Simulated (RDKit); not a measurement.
# Geometry relaxation of C2H4BrFSi

- system: C2H4BrFSi
- method: MMFF94 (RDKit 2026.09.1)

The geometry comes from this level: GFN2-xTB.

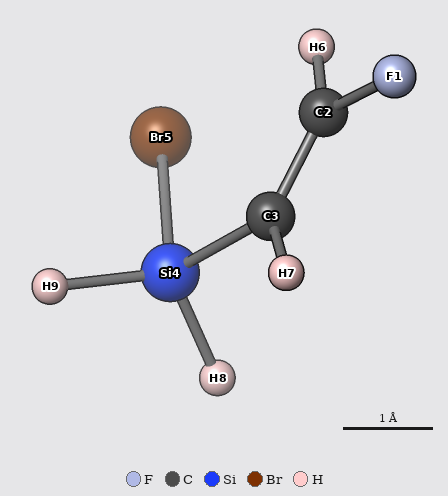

Figure 1. The starting structure (ball-and-stick view, seen at a tilt; atoms are numbered from 1 in the order of the input). Bond lengths as drawn: Br–Si 2.22 Å, C–C 1.32 Å, C–F 1.34 Å, C–H 1.08 Å, C–Si 1.87 Å and H–Si 1.46 Å.

**The input (job.py)**
```python
# MMFF94 minimise with RDKit
import json
import numpy as np
from rdkit import Chem
from rdkit.Chem import AllChem
from rdkit.Chem import rdDetermineBonds

molecule = Chem.MolFromXYZFile("mol.xyz")
rdDetermineBonds.DetermineBonds(molecule, charge=0)
print("perceived SMILES:", Chem.MolToSmiles(Chem.RemoveHs(molecule)))
symbols = [a.GetSymbol() for a in molecule.GetAtoms()]
start = molecule.GetConformer().GetPositions().copy()

props = AllChem.MMFFGetMoleculeProperties(molecule, mmffVariant="MMFF94")
ff = AllChem.MMFFGetMoleculeForceField(molecule, props)
e0 = ff.CalcEnergy()
print(f"start   E = {e0:.5f} kcal/mol")
path, flag, n = [], 1, 0
while flag and n < 2000:
    flag = ff.Minimize(maxIts=20, forceTol=0.0001)
    n += 20
    path.append((n, ff.CalcEnergy(), molecule.GetConformer().GetPositions().tolist()))
    print(f"{n:5d}   E = {path[-1][1]:.5f} kcal/mol")
print("converged" if flag == 0 else "iteration limit reached")
final = molecule.GetConformer().GetPositions()
for a, p in zip(symbols, final):
    print(f"{a:<2} {p[0]:11.5f} {p[1]:11.5f} {p[2]:11.5f}")
print(f"energy gained {e0 - path[-1][1]:.4f} kcal/mol")
json.dump(dict(symbols=symbols, start=start.tolist(), start_energy=e0, energy=path[-1][1], final=final.tolist(), path=path, success=flag == 0), open("results.json", "w"))
```

**File mol.xyz**
```
9

F      2.711580     0.490130    -0.065510
C      1.379270     0.548410    -0.184630
C      0.594200    -0.419760     0.253480
Si    -1.270500    -0.409570     0.126040
Br    -1.878120     1.456710    -0.905060
H      1.063490     1.462170    -0.670440
H      1.059940    -1.277020     0.719060
H     -1.759790    -1.496210    -0.710570
H     -1.900080    -0.354860     1.437630
```

Hardware: 1 thread of Arm Neoverse V1, 24 GiB of memory available, shared host.

Command:
```bash
python job.py
```

**Output**
```
perceived SMILES: F/C=C/[SiH2]Br
start   E = -3.69467 kcal/mol
   20   E = -5.66529 kcal/mol
   40   E = -5.67806 kcal/mol
   60   E = -5.79897 kcal/mol
   80   E = -5.99673 kcal/mol
  100   E = -6.11440 kcal/mol
  120   E = -6.17085 kcal/mol
  140   E = -6.19090 kcal/mol
  160   E = -6.20465 kcal/mol
  180   E = -6.20999 kcal/mol
  200   E = -6.21237 kcal/mol
  220   E = -6.21321 kcal/mol
  240   E = -6.21357 kcal/mol
  260   E = -6.21369 kcal/mol
  280   E = -6.21374 kcal/mol
  300   E = -6.21374 kcal/mol
  320   E = -6.21375 kcal/mol
  340   E = -6.21375 kcal/mol
  360   E = -6.21375 kcal/mol
  380   E = -6.21375 kcal/mol
  400   E = -6.21375 kcal/mol
converged
F      2.72794     0.41893    -0.02776
C      1.40503     0.58916     0.14966
C      0.54939    -0.40121    -0.10085
Si    -1.25845    -0.31931     0.09595
Br    -2.10589     0.72464    -1.66094
H      1.18838     1.58943     0.50084
H      0.93007    -1.35226    -0.45387
H     -1.82729    -1.68681     0.17365
H     -1.60918     0.43744     1.32332
energy gained 2.5191 kcal/mol
```

**Trajectory as extended XYZ (Å, eV, eV/Å), 20 frames, from step=20 to step=400**
```
9
Properties=species:S:1:pos:R:3 step=20 energy=-0.24567
F     2.7278    0.4222   -0.0292
C     1.4002    0.5706   -0.1922
C     0.5544   -0.3712    0.2238
Si   -1.2613   -0.3630    0.1033
Br   -1.9875    1.4586   -0.9241
H     1.1768    1.5105   -0.6791
H     0.9614   -1.2588    0.6946
H    -1.7157   -1.5517   -0.6579
H    -1.8562   -0.4173    1.4607
9
Properties=species:S:1:pos:R:3 step=40 energy=-0.24622
F     2.7254    0.4189   -0.0367
C     1.3955    0.5859   -0.1582
C     0.5545   -0.3860    0.1923
Si   -1.2593   -0.3641    0.1087
Br   -1.9715    1.4083   -1.0163
H     1.1624    1.5670   -0.5542
H     0.9749   -1.3127    0.5711
H    -1.7454   -1.5891   -0.5834
H    -1.8365   -0.3281    1.4769
9
Properties=species:S:1:pos:R:3 step=60 energy=-0.25147
F     2.7242    0.4255   -0.0418
C     1.3911    0.6058   -0.0924
C     0.5622   -0.4180    0.1307
Si   -1.2638   -0.3603    0.1096
Br   -1.9743    1.2848   -1.2009
H     1.1518    1.6363   -0.3333
H     0.9855   -1.3950    0.3594
H    -1.7939   -1.6438   -0.4203
H    -1.7828   -0.1353    1.4889
9
Properties=species:S:1:pos:R:3 step=80 energy=-0.26004
F     2.7231    0.4269   -0.0345
C     1.3893    0.6134   -0.0396
C     0.5577   -0.4229    0.0753
Si   -1.2622   -0.3555    0.1058
Br   -1.9782    1.1755   -1.3291
H     1.1483    1.6660   -0.1482
H     0.9750   -1.4205    0.1775
H    -1.8159   -1.6767   -0.2747
H    -1.7372   -0.0062    1.4674
9
Properties=species:S:1:pos:R:3 step=100 energy=-0.26515
F     2.7218    0.4265   -0.0387
C     1.3903    0.6150    0.0111
C     0.5579   -0.4270    0.0300
Si   -1.2580   -0.3488    0.1074
Br   -1.9966    1.0542   -1.4403
H     1.1473    1.6716    0.0272
H     0.9685   -1.4311    0.0036
H    -1.8375   -1.6934   -0.1424
H    -1.6936    0.1331    1.4421
9
Properties=species:S:1:pos:R:3 step=120 energy=-0.26759
F     2.7233    0.4281   -0.0343
C     1.3928    0.6107    0.0500
C     0.5564   -0.4261   -0.0095
Si   -1.2589   -0.3411    0.1034
Br   -2.0208    0.9639   -1.5150
H     1.1531    1.6608    0.1653
H     0.9619   -1.4251   -0.1274
H    -1.8429   -1.6965   -0.0473
H    -1.6650    0.2251    1.4146
9
Properties=species:S:1:pos:R:3 step=140 energy=-0.26846
F     2.7264    0.4271   -0.0409
C     1.3987    0.6056    0.0932
C     0.5549   -0.4182   -0.0412
Si   -1.2596   -0.3363    0.0993
Br   -2.0522    0.8709   -1.5797
H     1.1682    1.6434    0.2995
H     0.9527   -1.4045   -0.2519
H    -1.8478   -1.6991    0.0439
H    -1.6412    0.3112    1.3778
9
Properties=species:S:1:pos:R:3 step=160 energy=-0.26906
F     2.7254    0.4257   -0.0331
C     1.3981    0.6019    0.1017
C     0.5535   -0.4172   -0.0559
Si   -1.2582   -0.3317    0.1018
Br   -2.0621    0.8416   -1.5960
H     1.1687    1.6327    0.3386
H     0.9479   -1.3980   -0.2958
H    -1.8387   -1.6948    0.0680
H    -1.6347    0.3399    1.3706
9
Properties=species:S:1:pos:R:3 step=180 energy=-0.26929
F     2.7258    0.4227   -0.0317
C     1.4002    0.5989    0.1178
C     0.5518   -0.4119   -0.0703
Si   -1.2590   -0.3283    0.0998
Br   -2.0745    0.8039   -1.6179
H     1.1750    1.6215    0.3924
H     0.9416   -1.3843   -0.3485
H    -1.8367   -1.6950    0.1021
H    -1.6243    0.3724    1.3561
9
Properties=species:S:1:pos:R:3 step=200 energy=-0.26939
F     2.7263    0.4203   -0.0284
C     1.4020    0.5941    0.1344
C     0.5498   -0.4063   -0.0868
Si   -1.2589   -0.3228    0.0983
Br   -2.0897    0.7618   -1.6424
H     1.1815    1.6059    0.4492
H     0.9337   -1.3685   -0.4053
H    -1.8300   -1.6911    0.1406
H    -1.6147    0.4067    1.3403
9
Properties=species:S:1:pos:R:3 step=220 energy=-0.26943
F     2.7270    0.4206   -0.0295
C     1.4029    0.5933    0.1366
C     0.5503   -0.4058   -0.0887
Si   -1.2586   -0.3229    0.0977
Br   -2.0924    0.7570   -1.6440
H     1.1825    1.6031    0.4568
H     0.9344   -1.3663   -0.4111
H    -1.8309   -1.6904    0.1451
H    -1.6154    0.4113    1.3371
9
Properties=species:S:1:pos:R:3 step=240 energy=-0.26945
F     2.7275    0.4204   -0.0293
C     1.4042    0.5907    0.1448
C     0.5499   -0.4035   -0.0957
Si   -1.2584   -0.3207    0.0969
Br   -2.0995    0.7373   -1.6546
H     1.1855    1.5948    0.4840
H     0.9317   -1.3584   -0.4377
H    -1.8292   -1.6880    0.1626
H    -1.6117    0.4274    1.3290
9
Properties=species:S:1:pos:R:3 step=260 energy=-0.26945
F     2.7276    0.4195   -0.0285
C     1.4043    0.5907    0.1450
C     0.5498   -0.4030   -0.0964
Si   -1.2585   -0.3206    0.0965
Br   -2.1011    0.7364   -1.6549
H     1.1863    1.5945    0.4851
H     0.9318   -1.3574   -0.4386
H    -1.8287   -1.6881    0.1636
H    -1.6116    0.4279    1.3282
9
Properties=species:S:1:pos:R:3 step=280 energy=-0.26945
F     2.7277    0.4194   -0.0283
C     1.4047    0.5896    0.1481
C     0.5495   -0.4019   -0.0992
Si   -1.2585   -0.3197    0.0963
Br   -2.1038    0.7287   -1.6590
H     1.1875    1.5911    0.4956
H     0.9306   -1.3541   -0.4487
H    -1.8278   -1.6872    0.1702
H    -1.6099    0.4343    1.3251
9
Properties=species:S:1:pos:R:3 step=300 energy=-0.26945
F     2.7278    0.4192   -0.0280
C     1.4048    0.5896    0.1482
C     0.5495   -0.4018   -0.0995
Si   -1.2584   -0.3197    0.0962
Br   -2.1044    0.7283   -1.6591
H     1.1877    1.5910    0.4960
H     0.9306   -1.3539   -0.4491
H    -1.8277   -1.6872    0.1705
H    -1.6099    0.4345    1.3249
9
Properties=species:S:1:pos:R:3 step=320 energy=-0.26945
F     2.7279    0.4191   -0.0279
C     1.4049    0.5895    0.1487
C     0.5495   -0.4016   -0.1000
Si   -1.2584   -0.3196    0.0961
Br   -2.1049    0.7270   -1.6597
H     1.1879    1.5905    0.4976
H     0.9305   -1.3533   -0.4507
H    -1.8276   -1.6870    0.1716
H    -1.6096    0.4355    1.3244
9
Properties=species:S:1:pos:R:3 step=340 energy=-0.26945
F     2.7279    0.4190   -0.0279
C     1.4050    0.5893    0.1492
C     0.5494   -0.4014   -0.1004
Si   -1.2585   -0.3194    0.0960
Br   -2.1053    0.7257   -1.6604
H     1.1882    1.5899    0.4994
H     0.9302   -1.3527   -0.4525
H    -1.8275   -1.6869    0.1727
H    -1.6094    0.4365    1.3239
9
Properties=species:S:1:pos:R:3 step=360 energy=-0.26945
F     2.7279    0.4190   -0.0278
C     1.4050    0.5893    0.1493
C     0.5494   -0.4014   -0.1005
Si   -1.2585   -0.3194    0.0960
Br   -2.1055    0.7257   -1.6604
H     1.1882    1.5899    0.4995
H     0.9302   -1.3527   -0.4526
H    -1.8274   -1.6869    0.1728
H    -1.6094    0.4366    1.3237
9
Properties=species:S:1:pos:R:3 step=380 energy=-0.26945
F     2.7279    0.4189   -0.0278
C     1.4050    0.5892    0.1497
C     0.5494   -0.4012   -0.1009
Si   -1.2584   -0.3193    0.0959
Br   -2.1059    0.7247   -1.6609
H     1.1884    1.5894    0.5008
H     0.9301   -1.3523   -0.4539
H    -1.8273   -1.6868    0.1736
H    -1.6092    0.4374    1.3233
9
Properties=species:S:1:pos:R:3 step=400 energy=-0.26945
F     2.7279    0.4189   -0.0278
C     1.4050    0.5892    0.1497
C     0.5494   -0.4012   -0.1008
Si   -1.2585   -0.3193    0.0959
Br   -2.1059    0.7246   -1.6609
H     1.1884    1.5894    0.5008
H     0.9301   -1.3523   -0.4539
H    -1.8273   -1.6868    0.1736
H    -1.6092    0.4374    1.3233
```

**Summary**

| quantity | value |
| --- | --- |
| outcome | converged |
| total energy | −0.009902 hartree |
| peak memory | 0.075 GiB |

Time and hardware: the RDKit run behind this (9 atoms in its input) took 0.22 s (wall time) on one thread of Arm Neoverse V1. The machine was shared with other jobs, which can slow a run.
